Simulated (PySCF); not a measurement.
**WH2O2: frequency calculation**

The run: frequency calculation of WH2O2. Method and program: UKS-based PBE0, W def2-TZVP with ECP60, O def2-TZVP, H def2-TZVP; non-relativistic Hamiltonian with a scalar-relativistic core potential; density fitting (PySCF 2.14.0).

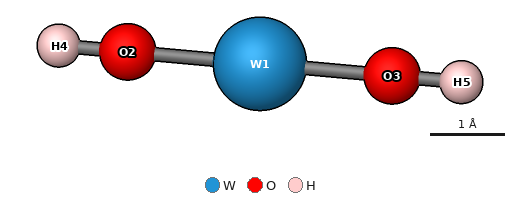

Fig. 1: The structure as given in the input (ball-and-stick view, seen at a tilt; atoms are numbered from 1 in the order of the input). Sticks mark near contacts.

Input file
```python
from pyscf import gto, scf, dft
mol = gto.M(atom='''
W      0.000000     0.000000     0.000000
O     -0.341398     0.000000     1.789063
O      0.341398    -0.000000    -1.789063
H     -0.520018     0.000000     2.725102
H      0.520018    -0.000000    -2.725102''',
    basis={'W': 'def2-TZVP', 'O': 'def2-TZVP', 'H': 'def2-TZVP'},
    ecp={'W': 'def2-TZVP'},
    charge=0, spin=0)
mf = dft.UKS(mol, xc='PBE0')
mf.grids.atom_grid = (75, 302)
aux = {'W': 'def2-universal-JKFIT', 'O': 'def2-universal-JKFIT', 'H': 'def2-universal-JKFIT'}
mf = mf.density_fit(auxbasis=aux)
mf.conv_tol = 1e-09
mf.diis_space = 10
mf.max_cycle = 60
mf.verbose = 4
mf.kernel()
```

The script is an equivalent of the set-up of the self-consistent field. The run itself was carried out by a driver, which started from the orbitals of the step before it where there was one and computed the further properties.

Hardware: 4 threads of Arm Neoverse V1, 112 GiB of memory available, shared host.

Command:
```bash
OMP_NUM_THREADS=4 python axn.py task.json out
```

Output
```
init E= -218.631479422016
  alpha nocc = 16  HOMO = -0.200901262219319  LUMO = -0.0623875922024126
  beta  nocc = 16  HOMO = -0.200901997318371  LUMO = -0.0623875922024126
  HOMO = -0.200901262219  LUMO = -0.0623875922024  gap/eV = 3.76915
cycle= 1 E= -218.631479421814  delta_E= 2.01e-10  |g|= 2.67e-05  |ddm|= 2.52e-05
  alpha nocc = 16  HOMO = -0.20090506241952  LUMO = -0.0623932506551839
  beta  nocc = 16  HOMO = -0.200905797546081  LUMO = -0.0623932506551839
  HOMO = -0.20090506242  LUMO = -0.0623932506552  gap/eV = 3.76910
cycle= 2 E= -218.631479420909  delta_E= 9.05e-10  |g|= 5.6e-05  |ddm|= 4.98e-05
  alpha nocc = 16  HOMO = -0.200902680605545  LUMO = -0.062389701807664
  beta  nocc = 16  HOMO = -0.200903415701688  LUMO = -0.062389701807664
  HOMO = -0.200902680606  LUMO = -0.0623897018077  gap/eV = 3.76913
cycle= 3 E= -218.631479422097  delta_E= -1.19e-09  |g|= 1.27e-06  |ddm|= 3.26e-05
  alpha nocc = 16  HOMO = -0.200902583867799  LUMO = -0.062389560433278
  beta  nocc = 16  HOMO = -0.200903318957703  LUMO = -0.062389560433278
  HOMO = -0.200902583868  LUMO = -0.0623895604333  gap/eV = 3.76913
cycle= 4 E= -218.6314794221  delta_E= -2.79e-12  |g|= 9.07e-07  |ddm|= 1.71e-06
  alpha nocc = 16  HOMO = -0.200902559435531  LUMO = -0.0623895249504329
  beta  nocc = 16  HOMO = -0.200903294507638  LUMO = -0.0623895249504329
  HOMO = -0.200902559436  LUMO = -0.0623895249504  gap/eV = 3.76913
Extra cycle  E= -218.631479422108  delta_E= -8.3e-12  |g|= 9.28e-07  |ddm|= 4.07e-06
converged SCF energy = -218.631479422108  <S^2> = 1.0008467  2S+1 = 2.2368252
```

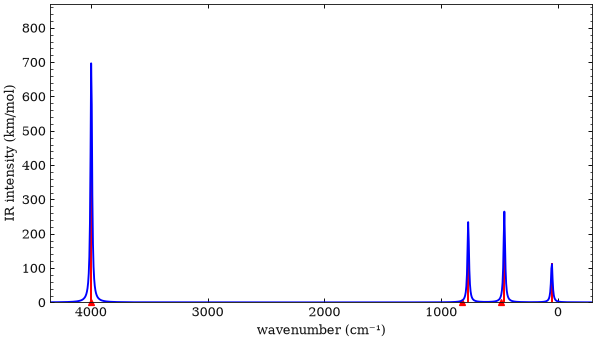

Fig. 2: Harmonic infrared spectrum, unscaled: sticks (degenerate modes added up, dark ones marked on the axis) with a Lorentzian envelope of 16 cm⁻¹ full width, scaled to the tallest stick. 10 modes from 52 to 4000 cm⁻¹, none imaginary. The strongest line is at 3996 cm⁻¹ (697 km/mol). All modes, in cm⁻¹ (km/mol): 52 (57), 52 (57), 459 (129), 459 (129), 484 (0.0), 484 (0.0), 768 (229), 823 (0.0), 3996 (697), 4000 (0.0).

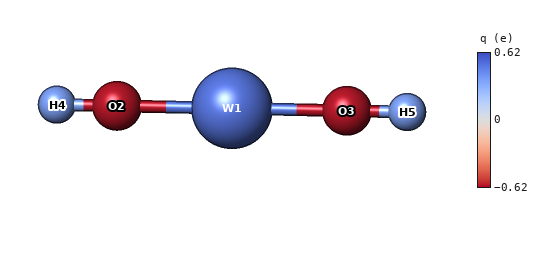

Fig. 3: Mulliken charges, as the colour of each atom (ball-and-stick view, seen at a tilt; atoms are numbered from 1 in the order of the input). By element: W +0.49, O −0.59 and H +0.35 e.

Results in brief

| quantity | value |
| --- | --- |
| outcome | converged |
| total energy | −218.631479 hartree |
| ⟨S²⟩ | 1.001 |
| HOMO | −5.47 eV |
| LUMO | −1.70 eV |
| zero-point energy | 0.026375 hartree |
| dipole moment | 0.00 D |
| wavenumbers, lowest and highest | 52 and 4000 cm⁻¹ |
| wall time | 48 s (CPU time 2.4 min) |
| peak memory | 1.8 GiB |

Checks after the run noted: the SCF density has lower symmetry than the nuclear frame; spin contamination. ⟨S²⟩ is 1.00 against 0.00 for a pure state: the solution is spin-contaminated.
